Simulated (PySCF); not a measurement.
# C5H2ClN3: a tour of settings

Which settings matter for C5H2ClN3 (`N#Cc1cnncc1Cl`), and how do bad ones show?

Programs: PySCF 2.14.0, with density-fitted response routines of our own. Each step states its level of theory. These are calculated values for one molecule, in the gas phase or a continuum, unless marked as measured. Atoms count from 0, in the outputs and in this text.

### Step 1. The starting structure

11 atoms, charge 0, multiplicity 1; geometry from: GFN2-xTB.

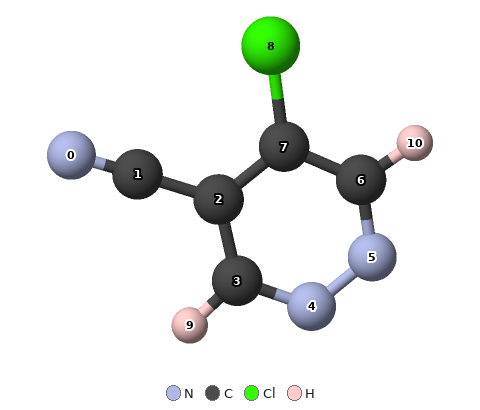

As it starts; nitrogen light blue, carbon dark grey, chlorine green, hydrogen pink, atoms numbered.

### Step 2. J couplings: revPBE/aug-pcSseg-1

What the job is given:

```
{"job": {"kind": "j", "xc": "revPBE", "basis": "aug-pcSseg-1", "scf": {"guess": "sap"}}, "charge": 0, "multiplicity": 1}
N      3.109191     0.880404    -0.263210
C      2.026015     0.523385    -0.161922
C      0.697626     0.055927    -0.033156
C      0.433263    -1.300503     0.233883
N     -0.784021    -1.772544     0.360006
N     -1.813319    -0.990931     0.241008
C     -1.668449     0.291810    -0.007846
C     -0.412774     0.890102    -0.160492
Cl    -0.244950     2.567754    -0.487595
H      1.240720    -2.010161     0.345048
H     -2.577876     0.867427    -0.091688
```

Level: revPBE/aug-pcSseg-1 indirect spin-spin coupling, non-relativistic, gas phase.

On the command line:

```sh
OMP_NUM_THREADS=1 python probes_run.py task.json out
```

One launch serves the whole session: the jobs run in the order shown.

The log of the run (excerpt; [...] marks lines left out):

```text
final grid: 111512 points
cycle   1  E = -667.6274612094  dE =  1.398e+02  |g| = 1.378e+01  |ddm| = 3.555e+03
cycle   2  E = -446.4680716657  dE =  2.212e+02  |g| = 2.520e+01  |ddm| = 3.543e+03
cycle   3  E = -760.4977125448  dE = -3.140e+02  |g| = 1.164e+01  |ddm| = 9.900e+01
cycle   4  E = -798.1713865872  dE = -3.767e+01  |g| = 6.022e+00  |ddm| = 3.184e+01
cycle   5  E = -741.1437783591  dE =  5.703e+01  |g| = 1.352e+01  |ddm| = 9.131e+01
cycle   6  E = -777.6262952388  dE = -3.648e+01  |g| = 1.005e+01  |ddm| = 4.123e+01
cycle   7  E = -790.0538605950  dE = -1.243e+01  |g| = 8.824e+00  |ddm| = 3.312e+01
cycle   8  E = -805.2059016435  dE = -1.515e+01  |g| = 5.540e+00  |ddm| = 4.853e+01
cycle   9  E = -801.7285728205  dE =  3.477e+00  |g| = 4.564e+00  |ddm| = 4.389e+01
cycle  10  E = -807.3970168195  dE = -5.668e+00  |g| = 4.473e+00  |ddm| = 6.408e+01
[... 5 cycles left out ...]
cycle  16  E = -815.9162264922  dE = -9.602e-04  |g| = 4.869e-02  |ddm| = 2.938e-01
cycle  17  E = -815.9167525110  dE = -5.260e-04  |g| = 1.936e-02  |ddm| = 1.560e-01
cycle  18  E = -815.9168077073  dE = -5.520e-05  |g| = 1.166e-02  |ddm| = 6.760e-02
cycle  19  E = -815.9168394432  dE = -3.174e-05  |g| = 3.646e-03  |ddm| = 5.274e-02
cycle  20  E = -815.9168426128  dE = -3.170e-06  |g| = 1.025e-03  |ddm| = 1.808e-02
cycle  21  E = -815.9168427511  dE = -1.384e-07  |g| = 6.338e-04  |ddm| = 4.224e-03
cycle  22  E = -815.9168428593  dE = -1.082e-07  |g| = 8.800e-05  |ddm| = 2.198e-03
cycle  23  E = -815.9168428568  dE =  2.511e-09  |g| = 1.288e-04  |ddm| = 1.087e-03
cycle  24  E = -815.9168428616  dE = -4.728e-09  |g| = 2.817e-05  |ddm| = 7.902e-04
cycle  25  E = -815.9168428616  dE = -4.184e-11  |g| = 2.369e-05  |ddm| = 1.530e-04
converged SCF energy = -815.9168428616

Indirect spin-spin couplings (Hz)
  i      j    bonds     total        FC       PSO       DSO        SD
  0 N    9 H    4      0.272     0.207     0.016     0.049         -
  1 C    9 H    3      2.679     2.582    -0.113     0.209         -
  1 C   10 H    4      1.794     1.823     0.268    -0.297         -
  2 C    9 H    2      4.181     5.054    -0.715    -0.158         -
  2 C   10 H    3      3.861     3.850     0.436    -0.425         -
  3 C    9 H    1    189.140   188.570    -0.486     1.056         -
  3 C   10 H    4     -1.925    -2.034     0.579    -0.470         -
  4 N    9 H    2     -8.501    -9.900     1.295     0.104         -
  4 N   10 H    3     -3.737    -4.090     0.099     0.254         -
  5 N    9 H    3     -3.392    -3.622    -0.027     0.258         -
  5 N   10 H    2     -9.603   -11.159     1.461     0.095         -
  6 C    9 H    4     -1.816    -1.833     0.485    -0.468         -
  6 C   10 H    1    190.534   189.828    -0.404     1.111         -
  7 C    9 H    3      5.396     5.500     0.297    -0.401         -
  7 C   10 H    2      0.942     1.631    -0.579    -0.110         -
  9 H   10 H    5      0.512     0.773     1.732    -1.994         -
```

Wall time 86 s (1 thread of Intel Xeon Platinum 8488C, shared host); peak memory 0.7 GiB.

This basis has no tight s functions, so the Fermi-contact terms are rough.

Couplings of 1 Hz or more over one to four bonds, nine at most for each number (isotopes 13C, 1H, 15N):

| pair | bonds | J (Hz) | Fermi contact (Hz) | dihedral (°) |
| --- | --- | --- | --- | --- |
| C6–H10 | 1 | 190.5 | 189.8 | – |
| C3–H9 | 1 | 189.1 | 188.6 | – |
| N5–H10 | 2 | -9.6 | -11.2 | – |
| N4–H9 | 2 | -8.5 | -9.9 | – |
| C2–H9 | 2 | 4.2 | 5.1 | – |
| C7–H9 | 3 | 5.4 | 5.5 | 180 |
| C2–H10 | 3 | 3.9 | 3.9 | -180 |
| N4–H10 | 3 | -3.7 | -4.1 | 180 |
| N5–H9 | 3 | -3.4 | -3.6 | -180 |
| C1–H9 | 3 | 2.7 | 2.6 | 0 |
| C3–H10 | 4 | -1.9 | -2.0 | – |
| C6–H9 | 4 | -1.8 | -1.8 | – |
| C1–H10 | 4 | 1.8 | 1.8 | – |

The spin-dipole term was not solved, so all couplings lack that part.

The response was solved for the nuclei of H alone, so couplings that need other nuclei can be missing.

Quadrupole couplings from the field gradients of the same density:

| atom | isotope | eQq/h (MHz) | η |
| --- | --- | --- | --- |
| Cl8 | 35Cl | -75.2 | 0.19 |
| N5 | 14N | -5.943 | 0.15 |
| N4 | 14N | -5.844 | 0.08 |
| N0 | 14N | -4.493 | 0.02 |

### Step 3. TDDFT and polarisability: KT2/Sadlej pVTZ

Settings changed since step 2:

```diff
@@ -1,2 +1,2 @@
-{"job": {"kind": "j", "xc": "revPBE", "basis": "aug-pcSseg-1", "scf": {"guess": "sap"}}, "charge": 0, "multiplicity": 1}
+{"job": {"kind": "uv", "xc": "KT2", "basis": "Sadlej pVTZ", "nstates": 25, "ntriplets": 2, "tda": true, "scf": {"aux": "def2-universal-jkfit"}}, "charge": 0, "multiplicity": 1}
 N      3.109191     0.880404    -0.263210
```

Level: TDA KT2/Sadlej pVTZ, vertical, gas phase, core orbitals frozen in the response.

The log of the run:

```text
final grid: 111512 points
cycle   1  E = -825.7585365971  dE =  1.597e+00  |g| = 5.094e-01  |ddm| = 1.416e+02
cycle   2  E = -825.2976654413  dE =  4.609e-01  |g| = 1.429e+00  |ddm| = 3.325e+01
cycle   3  E = -825.8161053088  dE = -5.184e-01  |g| = 1.800e-01  |ddm| = 7.144e+00
cycle   4  E = -825.8235667396  dE = -7.461e-03  |g| = 5.420e-02  |ddm| = 5.695e+00
cycle   5  E = -825.8239725894  dE = -4.058e-04  |g| = 3.719e-02  |ddm| = 7.109e-01
cycle   6  E = -825.8243387113  dE = -3.661e-04  |g| = 1.088e-02  |ddm| = 5.198e-01
cycle   7  E = -825.8243682000  dE = -2.949e-05  |g| = 3.433e-03  |ddm| = 1.762e-01
cycle   8  E = -825.8243709547  dE = -2.755e-06  |g| = 1.022e-03  |ddm| = 4.853e-02
cycle   9  E = -825.8243711736  dE = -2.189e-07  |g| = 5.528e-04  |ddm| = 7.428e-03
cycle  10  E = -825.8243712536  dE = -8.004e-08  |g| = 1.160e-04  |ddm| = 4.128e-03
cycle  11  E = -825.8243712551  dE = -1.503e-09  |g| = 8.708e-05  |ddm| = 1.445e-03
cycle  12  E = -825.8243712569  dE = -1.790e-09  |g| = 1.455e-05  |ddm| = 8.099e-04
cycle  13  E = -825.8243712569  dE = -4.502e-11  |g| = 5.731e-06  |ddm| = 1.601e-04
converged SCF energy = -825.8243712569

Static polarisability (au): isotropic 94.085, principal 52.674 106.500 123.079

Singlet excitations
state   eV       nm        f      main configurations
  1   2.7711    447.4   0.00136   H->L 0.99
  2   3.5286    351.4   0.00057   H->L+1 0.99
  3   4.6475    266.8   0.02973   H-1->L 0.53, H-2->L 0.15, H-1->L+1 0.12
  4   4.7325    262.0   0.00039   H-3->L 0.99
  5   4.9392    251.0   0.00539   H->L+2 0.76, H-1->L+1 0.14
  6   5.2447    236.4   0.03108   H->L+3 0.67, H-2->L 0.19, H-1->L 0.09
  7   5.2481    236.2   0.00005   H-4->L 0.99
  8   5.3944    229.8   0.12488   H-1->L 0.26, H-1->L+1 0.23, H->L+3 0.21
  9   5.5335    224.1   0.00287   H-3->L+1 0.98
 10   5.6659    218.8   0.00177   H->L+4 0.96
 11   5.7194    216.8   0.00009   H-5->L 0.98
 12   6.0455    205.1   0.00000   H-4->L+1 0.99
 13   6.0746    204.1   0.00267   H-6->L 0.96
 14   6.1075    203.0   0.09311   H-2->L+1 0.50, H-7->L 0.17, H-7->L+1 0.11
 15   6.2202    199.3   0.16862   H->L+6 0.41, H-1->L+1 0.21, H-2->L 0.09
 16   6.2308    199.0   0.00741   H->L+5 0.92
 17   6.2562    198.2   0.22763   H->L+6 0.59, H-1->L+1 0.14
 18   6.5030    190.7   0.00012   H-1->L+2 0.95
 19   6.5306    189.9   0.00133   H-5->L+1 0.96
 20   6.5761    188.5   0.02520   H-7->L 0.68
 21   6.7202    184.5   0.00001   H-6->L+1 0.99
 22   6.7491    183.7   0.02498   H->L+7 0.94
 23   6.7587    183.4   0.00023   H-2->L+2 0.96
 24   6.8272    181.6   0.00007   H-1->L+3 0.94
 25   6.9028    179.6   0.01386   H->L+8 0.98

Triplet excitations (Tamm-Dancoff, eV): 2.2759 3.1492
```

It took 65 s on 1 thread of Intel Xeon Platinum 8488C, shared host; peak memory 0.65 GiB.

The orbitals next to the gap, with their largest atomic shares:

| orbital | eV | atoms |
| --- | --- | --- |
| HOMO−3 | -8.37 | N4 24 %, N5 22 %, Cl8 16 % |
| HOMO−2 | -8.19 | C3 20 %, N5 16 %, C6 16 % |
| HOMO−1 | -7.80 | Cl8 34 %, C7 16 %, N4 11 % |
| HOMO | -6.29 | N4 39 %, N5 38 %, C6 8 % |
| LUMO | -3.72 | N5 20 %, C2 17 %, C7 15 % |
| LUMO+1 | -2.90 | C3 23 %, N4 18 %, C6 17 % |
| LUMO+2 | -1.44 | Cl8 46 %, C7 23 %, C1 7 % |

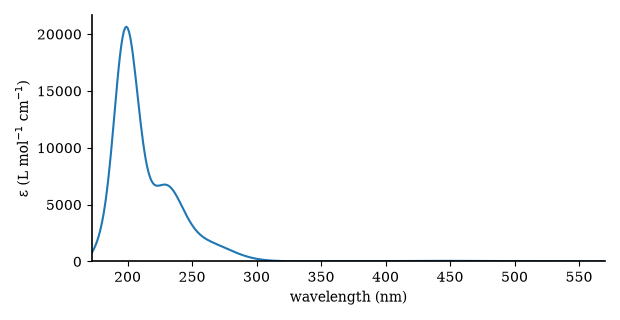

Absorption spectrum: each of the 25 states is a Gaussian band of 0.4 eV half-width at 1/e. Beyond the last state computed it falls off for lack of states.

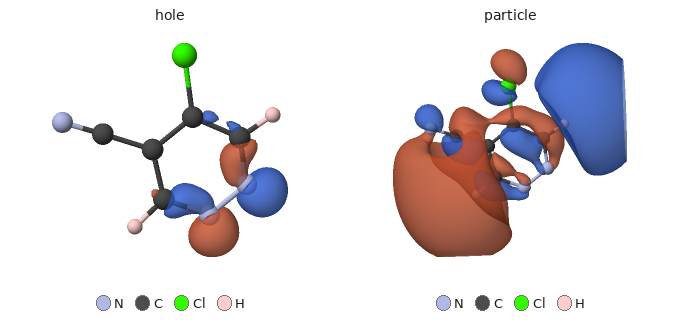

Leading natural transition orbitals of singlet state 17: the electron leaves the hole (left) for the particle orbital (right).

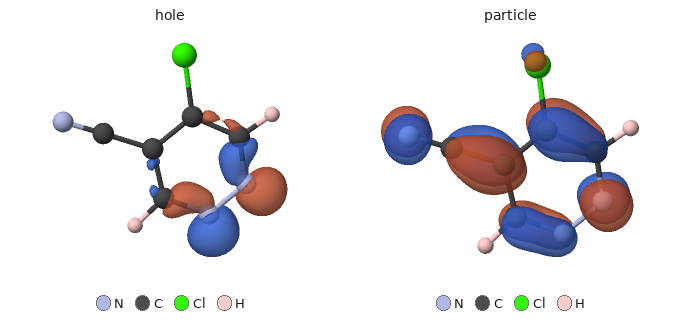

Leading natural transition orbitals of singlet state 1: the electron leaves the hole (left) for the particle orbital (right).

Further results of this job:

| property | computed |
| --- | --- |
| dipole moment (D) | 1.65 |
| polarisability (Å³) | 13.94 |
| HOMO–LUMO gap (eV) | 2.58 |
| −ε(HOMO) (eV) | 6.29 |

Orbitals, density, ELF and potential are computed afterwards from the orbital file.

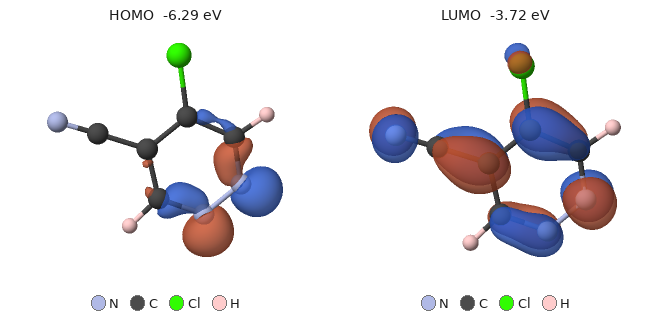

Frontier orbitals at KT2/Sadlej pVTZ; each surface holds 70 % of the orbital's density, blue and red mark the sign.

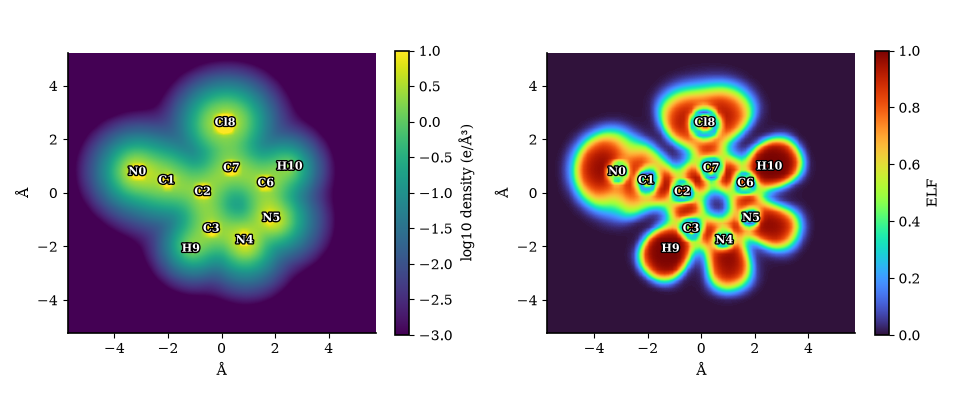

Density (left) and ELF (right) in a plane through or near 11 of the atoms.

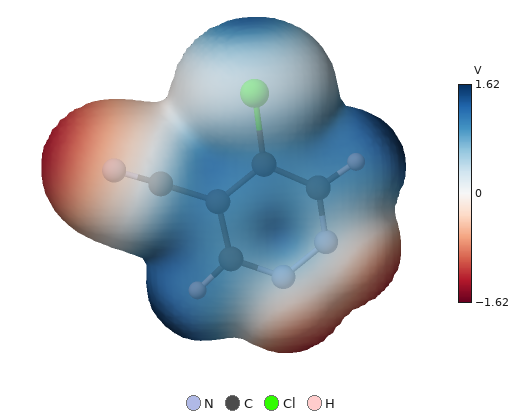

The potential that a unit positive charge feels on the 0.002 e/bohr³ surface, from -1.26 V near N0 to 1.62 V near H10.

[end of part 1 of 2]
